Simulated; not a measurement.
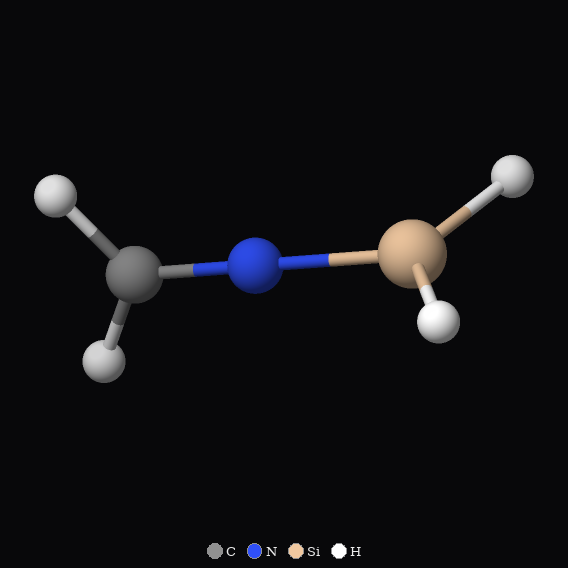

The species has charge +1 and is a spin singlet. Computed geometry: PBE-D4/def2-SVP optimisation. No frequency run is at hand to confirm it as a minimum. Level of theory: RKS PBE-D4/def2-SVP.

Computed properties:

The species is CH₄NSi⁺.
- dispersion correction: −8.9 kJ/mol

Timing: the run behind this (7 atoms in its input) took 5 s of wall time on 2 threads of Arm Neoverse V2. The host was shared with other jobs. The program was a development build.
